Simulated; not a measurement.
## Geometry relaxation, with input and output: W$_{4}$CS$_{8}$ (part 1 of 3)

W$_{4}$CS$_{8}$ (slab, 13 atoms in the cell), computed with DFT PBE+D3(BJ), scalar-relativistic, plane waves, PAW, PAW set soft_1, spin-polarised.

The input holds or restrains some coordinates. Forces given for the steps count only the free coordinates. Figures and captions count atoms from 1; the log counts them from 0 in places.

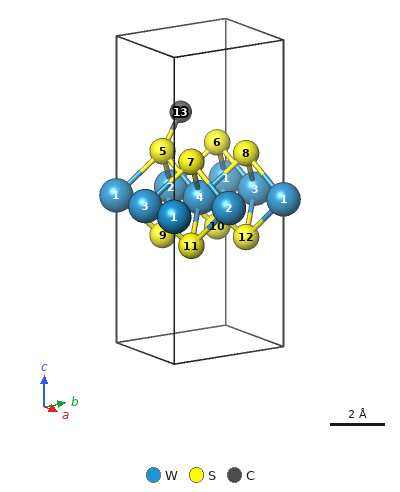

**Figure 1.** The structure as given in the input (ball-and-stick view of the cell of the calculation, with the vacuum cut short, seen slightly off an axis; atoms are numbered from 1 in the order of the input). An atom can appear more than once, as a periodic image.

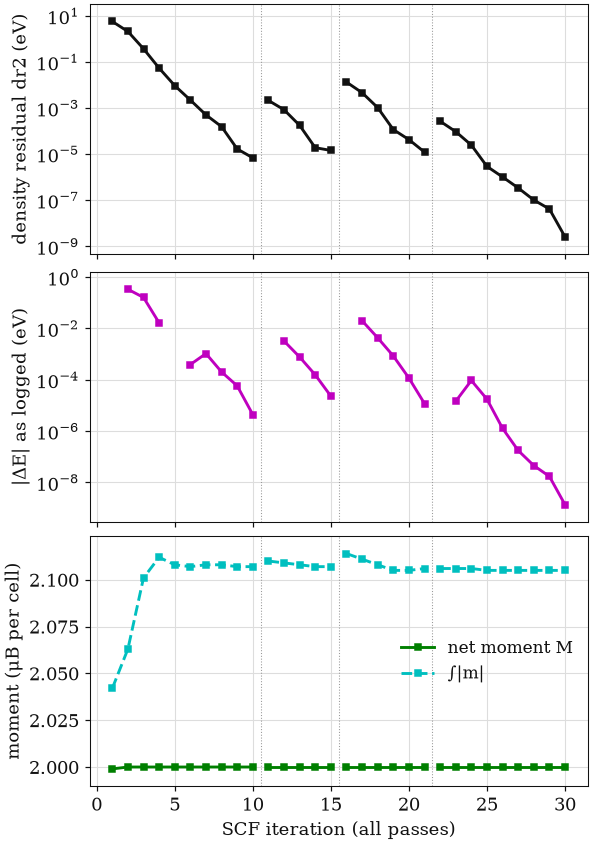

**Figure 2.** Convergence of the self-consistent field: density residual dr2, size of the energy change and magnetic moment against the SCF iteration. The dotted lines part the SCF passes of the relaxation: geometry steps, rejected trials and re-solves on a re-selected basis. The passes take 10, 5, 6 and 9 iterations. The net moment stays at 2.0 μB per cell.

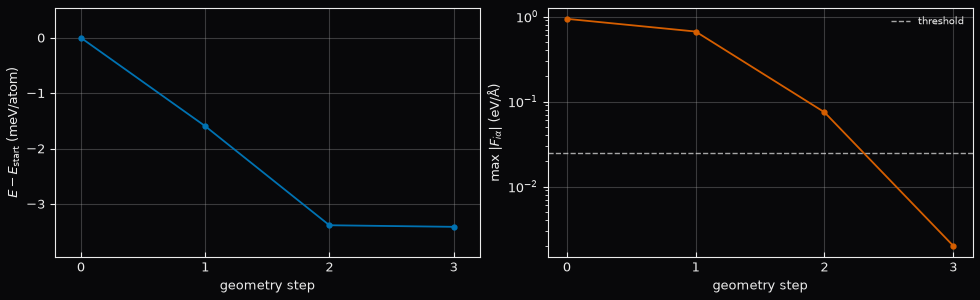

**Figure 3.** Progress of the restrained relaxation, step by step (the first geometry is step 0 here and step 1 in the log).

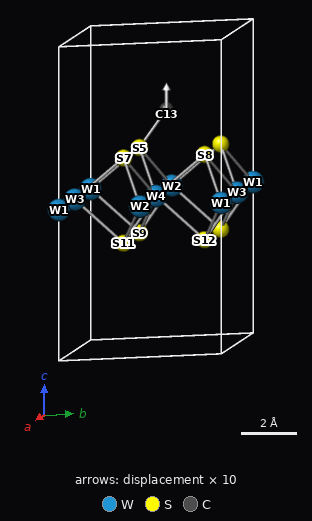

**Figure 4.** The starting structure with the displacements as white arrows, magnified 10 times (ball-and-stick view of the cell of the calculation, with the vacuum cut short, seen slightly off an axis). The largest move is that of C13, 0.10 Å. W and S stay in place. The lattice vectors keep their values. Among the contacts that change: S5–C13 1.728 → 1.809 Å. After 3 geometry steps the energy has fallen by 3.4 meV per atom. Largest force component: 0.94 eV/Å at the start, 0.002 eV/Å at the end. (Atoms are counted from 1 in the order of the input.)

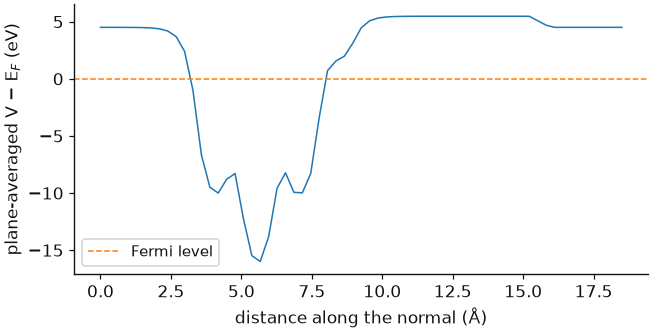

**Figure 5.** Plane average of the electrostatic potential energy of an electron across the cell, from the Fermi level. The vacuum level lies 5.47 eV above the Fermi level on the upper side and 4.50 eV on the lower.

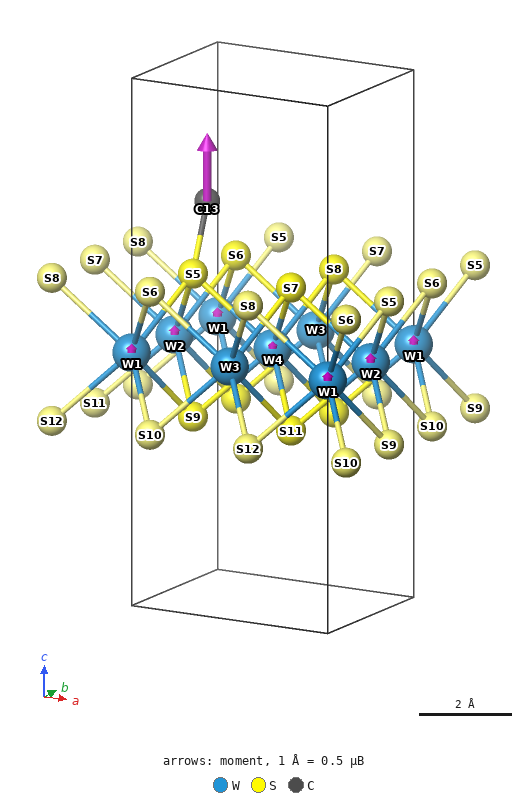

**Figure 6.** Magnetic moments of the sites as pink arrows (ball-and-stick view of the cell of the calculation, with the vacuum cut short, seen slightly off an axis; neighbours outside the cell are drawn fainter; atoms are numbered from 1 in the order of the input); small moments hardly show. The run is collinear, so the axis drawn is arbitrary. Site moments: C13 (0.75 μB); W1, W2 (0.10 μB); W4 (0.08 μB). They are counted near the atoms and needn't add up to the moment of the cell.

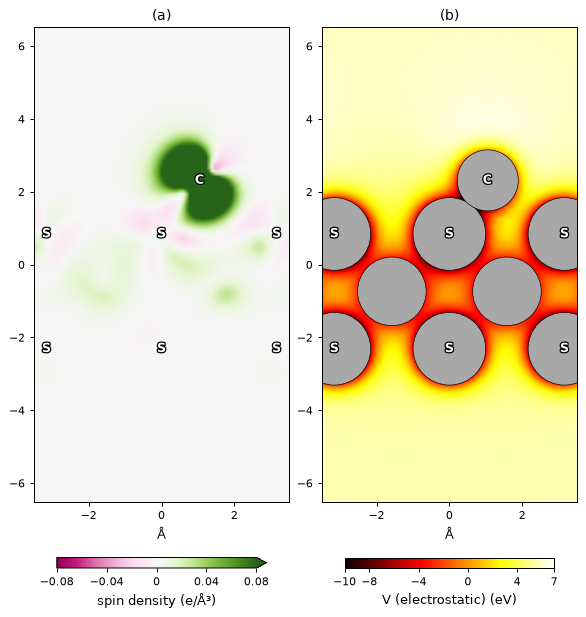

**Figure 7.** (a) magnetisation density (up minus down); (b) electrostatic potential (local pseudopotential plus Hartree) felt by an electron on the (100) plane of the calculation cell, a cut from vacuum to vacuum. Grey discs, where drawn, cover atomic cores. Atoms in the plane: S and C. The spin density sits on C: +0.8 μB in one cell of 13 atoms: a single local moment. The cell of the calculation (13 atoms) carries 2.0 μB net. The fields are those of the smooth PAW valence density.

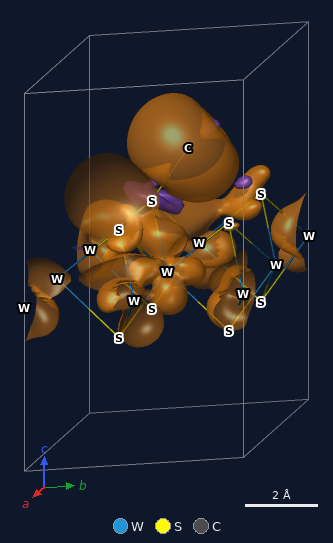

**Figure 8.** Isosurfaces of the spin density at +0.01 (orange) and −0.01 e/Å³ (purple), seen slightly off an axis. Sticks mark near contacts. The spin density sits on C: +0.8 μB in one cell of 13 atoms: a single local moment. The cell of the calculation (13 atoms) carries 2.0 μB net.

The input and output of the run follow.

## Input file
```yaml
crystal:
  lattice:
    - [6.3191894861, 1.0e-10, 0.0]
    - [-3.1595947431, 5.4725786263, 0.0]
    - [0.0, 0.0, 18.6518815584]
  atoms:
    - { symbol: W, position: [0.0, 0.0, 0.2989478977] }
    - { symbol: W, position: [0.0, 0.5, 0.2989478977] }
    - { symbol: W, position: [0.5, 0.0, 0.2989478977] }
    - { symbol: W, position: [0.5, 0.5, 0.2989478977] }
    - { symbol: S, position: [0.1666666667, 0.3333333333, 0.3834402195] }
    - { symbol: S, position: [0.1666666667, 0.8333333333, 0.3834402195] }
    - { symbol: S, position: [0.6666666667, 0.3333333333, 0.3834402195] }
    - { symbol: S, position: [0.6666666667, 0.8333333333, 0.3834402195] }
    - { symbol: S, position: [0.1666666667, 0.3333333333, 0.2144555758] }
    - { symbol: S, position: [0.1666666667, 0.8333333333, 0.2144555758] }
    - { symbol: S, position: [0.6666666667, 0.3333333333, 0.2144555758] }
    - { symbol: S, position: [0.6666666667, 0.8333333333, 0.2144555758] }
    - { symbol: C, position: [0.1666666667, 0.5, 0.456920008], spin: 2.0 }
basis:
  ecutwfc: 420
kpoints:
  mp_grid: { grid: [6, 6, 1] }
hamiltonian:
  xc: pbe
  pseudopotentials: { kind: paw, paw: { folder: soft_1 } }
  dispersion: d3bj
scf:
  occupations: { method: gaussian, width: 0.05 }
output:
  forces: true
  eigenvalues: true
  populations: true
  write_density: true
  write_potential: true
  elf: true
  volumetric_format: npy
magnetization:
  spin_polarized: true
relax:
  adjacent_minimum: "off"
  f_tol: 0.025
  max_steps: 16
  constraints:
    - { sites: [0, 1, 2, 3, 4, 5, 6, 7, 8, 9, 10, 11] }
    - { sites: [12], fix: xy }
efield:
  axis: 3
  dipole_correction: true
  ramp_width: 0.04
```

Launch command:
```bash
dft run input.yaml --threads 4 --pin off --max-ram 12288MiB --backend cpu --events-out ev --progress --plain --runs-dir out
```

## Output
```
Engine: dft, x86_64-unknown-linux-gnu
Pseudopotentials: kind: paw
Pseudopotential: W, paw, valence charge 14, recommended cutoff 420 eV (normal), [file]
Pseudopotential: S, paw, valence charge 6, recommended cutoff 420 eV (normal), [file]
Pseudopotential: C, paw, valence charge 4, recommended cutoff 420 eV (normal), [file]
Functional definition: PBE
  parameter kappa = 0.804
  parameter beta = 0.06672455060314922
  exchange = pbe_x(kappa = kappa, mu = beta*pi^2/3)
  correlation = pbe_c(beta = beta)
Crystal: 13 atoms, lattice volume = 645.024 Å³
Basis set: ecut = 420 eV, 12639 PW (Γ), exchange–correlation on 90×90×250 points (8 copies of the dense FFT grid, shifted against one another)
Bands: 68, of which v1, the nominal top of the filled ones, is band 54 counted from 1 (53 counted from 0)
Symmetry: 1 space group operations
k-points: 20 of 36 (time reversal used)
Non-local potential: W, projectors of the file, l = 0: 3, l = 1: 2, l = 2: 2, l = 3: 1
Non-local potential: S, projectors of the file, l = 0: 2, l = 1: 2, l = 2: 1
Non-local potential: C, projectors of the file, l = 0: 2, l = 1: 2, l = 2: 1
PAW form: soft (Blöchl's): semilocal exchange-correlation on the pseudo side does not see the compensation charge
PAW one-centre angular grid: W, 590 points (default); XC on 64 Gauss nodes
PAW one-centre angular grid: S, 110 points (default); XC on 64 Gauss nodes
PAW one-centre angular grid: C, 110 points (default); XC on 64 Gauss nodes
Initial density: superposition of atomic densities (neutral atoms: chi_scale 0, normalization atom)
Starting moments: Σ|m| = 2 μB on 1 of 13 sites
Initial wavefunctions: pseudopotential atomic-orbital guess
Functional: x = pbe(κ = 0.804, μ = 0.2195149727645171), c = pbe(β = 0.06672455060314922)
SCF iter   1: F=—  HF=-49018.953159 eV  |F-HF|=—  |Δ(HF+E_count)|=         —  Δρ=1.55e-2 (↑1.39e-2 ↓1.55e-2)  dr2=5.62e0  dr2_m=1.35e-1  M=1.999 μB ∫|m|=2.042 μB  β_m=1.00  ethr=3.10e-3  p=-0.000 e·Å  D=-8.29e-7 V/Å  ΔV_dip=0.00 eV  dr2_dipole=1.07e-2  V_vac-E_F(+/−)=5.42/5.42 eV  ⟨swp⟩=10.2  Hψ=15531  notcnv=0
Mixer restart at iter 1: flushing history
efield: sawtooth ramp at fractional position 0.8157 (placed from the atoms, in the widest stretch of the axis that holds none; the zero of the levels goes with the place), width 0.0400; the density the first Hamiltonian is built on has a dipole p = -0.000 e·Å; the dipole correction subtracts the counter field D = -8.29e-7 V/Å, which shifts the + side's vacuum level by +0.00 eV against the − side's; the planar-averaged density in the ramp window peaks in size at 3.7e-7 e/Å³
preconditioner: auto → Resta (q_TF=auto, 2.026 Å⁻¹)  ε∞=3.1  [insulator: Δε(μ)=0.188 eV  Ē_g=8.757 eV  σ=0.050 eV  W_gap=0.99  n_scr=84 (ndim 8)  ℏωp=12.7 eV  f_vac=0.615  D(μ)=0.04/eV (n_scr^D=0)  ε∞_Penn≈3.1  vacuum switching on, ρ_ref=5.6e-3 e/Å³]
spin=Collinear: Resta preconditioning applied to the charge; magnetization (m = ρ↑ − ρ↓) channel mixes plain (no charge-response kernel on spin).
SCF iter   2: F=—  HF=-49018.621552 eV  |F-HF|=—  |Δ(HF+E_count)|=   3.32e-1  Δρ=9.01e-3 (↑8.40e-3 ↓9.01e-3)  dr2=2.07e0  dr2_m=1.09e-2  M=2.000 μB ∫|m|=2.063 μB  β_m=1.00  ethr=3.10e-3  p=-0.040 e·Å  D=-1.13e-2 V/Å  ΔV_dip=0.21 eV  dr2_dipole=1.27e-2  V_vac-E_F(+/−)=5.54/5.32 eV  ⟨swp⟩=2.6  Hψ=4679  notcnv=0  defer=265  κ⁻¹=1.0e0(r=1)
density mixer auto → broyden: gapped, with many states about μ (density of states about μ 0.36 of a free-electron gas's, 84 screened modes)
SCF iter   3: F=—  HF=-49018.461252 eV  |F-HF|=—  |Δ(HF+E_count)|=   1.60e-1  Δρ=4.17e-3 (↑4.17e-3 ↓4.12e-3)  dr2=3.69e-1  dr2_m=8.19e-4  M=2.000 μB ∫|m|=2.101 μB  β_m=1.00  ethr=1.92e-3  p=-0.109 e·Å  D=-3.05e-2 V/Å  ΔV_dip=0.57 eV  dr2_dipole=1.98e-3  V_vac-E_F(+/−)=5.52/4.95 eV  ⟨swp⟩=2.9  Hψ=4467  notcnv=0  defer=265  κ⁻¹=1.6e-1(r=2)
SCF iter   4: F=—  HF=-49018.444822 eV  |F-HF|=—  |Δ(HF+E_count)|=   1.64e-2  Δρ=1.79e-3 (↑1.79e-3 ↓1.78e-3)  dr2=5.32e-2  dr2_m=5.91e-4  M=2.000 μB ∫|m|=2.112 μB  β_m=1.00  ethr=3.42e-4  p=-0.151 e·Å  D=-4.22e-2 V/Å  ΔV_dip=0.79 eV  dr2_dipole=7.46e-4  V_vac-E_F(+/−)=5.49/4.71 eV  ⟨swp⟩=3.1  Hψ=4818  notcnv=0  defer=265  κ⁻¹=8.0e-3(r=3)
SCF iter   5: F=—  HF=-49018.443593 eV  |F-HF|=—  |Δ(HF+E_count)|=         —  Δρ=6.44e-4 (↑6.44e-4 ↓6.37e-4)  dr2=9.29e-3  dr2_m=5.92e-5  M=2.000 μB ∫|m|=2.108 μB  β_m=1.00  ethr=4.93e-5  p=-0.177 e·Å  D=-4.96e-2 V/Å  ΔV_dip=0.93 eV  dr2_dipole=1.36e-4  V_vac-E_F(+/−)=5.51/4.58 eV  ⟨swp⟩=2.2  Hψ=4395  notcnv=0  defer=265  κ⁻¹=8.0e-3(r=3)
SCF iter   6: F=—  HF=-49018.443981 eV  |F-HF|=—  |Δ(HF+E_count)|=   3.88e-4  Δρ=3.26e-4 (↑3.26e-4 ↓3.22e-4)  dr2=2.19e-3  dr2_m=7.55e-5  M=2.000 μB ∫|m|=2.107 μB  β_m=1.00  ethr=8.60e-6  p=-0.178 e·Å  D=-5.01e-2 V/Å  ΔV_dip=0.93 eV  dr2_dipole=8.00e-6  V_vac-E_F(+/−)=5.50/4.57 eV  ⟨swp⟩=2.4  Hψ=4126  notcnv=0  defer=265  κ⁻¹=4.7e-4(r=4)
SCF iter   7: F=—  HF=-49018.445021 eV  |F-HF|=—  |Δ(HF+E_count)|=   1.04e-3  Δρ=1.26e-4 (↑1.26e-4 ↓1.21e-4)  dr2=4.99e-4  dr2_m=2.96e-6  M=2.000 μB ∫|m|=2.108 μB  β_m=1.00  ethr=2.02e-6  p=-0.181 e·Å  D=-5.09e-2 V/Å  ΔV_dip=0.95 eV  dr2_dipole=6.30e-6  V_vac-E_F(+/−)=5.49/4.54 eV  ⟨swp⟩=2.0  Hψ=4164  notcnv=0  defer=265  κ⁻¹=1.9e-4(r=5)
SCF iter   8: F=—  HF=-49018.445221 eV  |F-HF|=—  |Δ(HF+E_count)|=   2.00e-4  Δρ=8.98e-5 (↑8.96e-5 ↓8.98e-5)  dr2=1.54e-4  dr2_m=2.21e-6  M=2.000 μB ∫|m|=2.108 μB  β_m=1.00  ethr=4.62e-7  p=-0.182 e·Å  D=-5.11e-2 V/Å  ΔV_dip=0.95 eV  dr2_dipole=2.21e-7  V_vac-E_F(+/−)=5.48/4.53 eV  ⟨swp⟩=2.2  Hψ=3773  notcnv=0  defer=265  κ⁻¹=1.8e-5(r=6)
SCF iter   9: F=—  HF=-49018.445279 eV  |F-HF|=—  |Δ(HF+E_count)|=   5.75e-5  Δρ=3.11e-5 (↑2.59e-5 ↓3.11e-5)  dr2=1.66e-5  dr2_m=6.12e-7  M=2.000 μB ∫|m|=2.107 μB  β_m=1.00  ethr=1.42e-7  p=-0.182 e·Å  D=-5.12e-2 V/Å  ΔV_dip=0.95 eV  dr2_dipole=8.61e-8  V_vac-E_F(+/−)=5.47/4.52 eV  ⟨swp⟩=2.0  Hψ=4201  notcnv=0  defer=265  κ⁻¹=3.2e-6(r=7)
SCF iter  10: F=-49018.445282 eV  HF=-49018.445283 eV  |F-HF|=1.53e-6  |Δ(HF+E_count)|=   4.37e-6  Δρ=1.79e-5 (↑1.47e-5 ↓1.79e-5)  dr2=6.83e-6  dr2_m=1.87e-7  M=2.000 μB ∫|m|=2.107 μB  ethr=1.45e-8  p=-0.183 e·Å  D=-5.12e-2 V/Å  ΔV_dip=0.95 eV  dr2_dipole=3.73e-7  V_vac-E_F(+/−)=5.47/4.51 eV  ⟨swp⟩=23.8  Hψ=29069  notcnv=0
SCF 1 converged in 10 iterations: F = -49018.445282 eV  dr2 = 6.83e-6
  greatest PAW one-centre occupation: 0.999 electrons in one spin orbital (limit 2), on the W atom at site 2 (counted from 0), in its partial waves of l = 0
```

Timing: the PBE+D3(BJ) relaxation behind this (13 atoms in its input) took 3.1 min (wall time) on 4 threads of Intel Xeon Platinum 8259CL (Skylake/Cascade Lake), with a peak memory of 2.2 GiB. The host was shared with other jobs. The program was a development build.
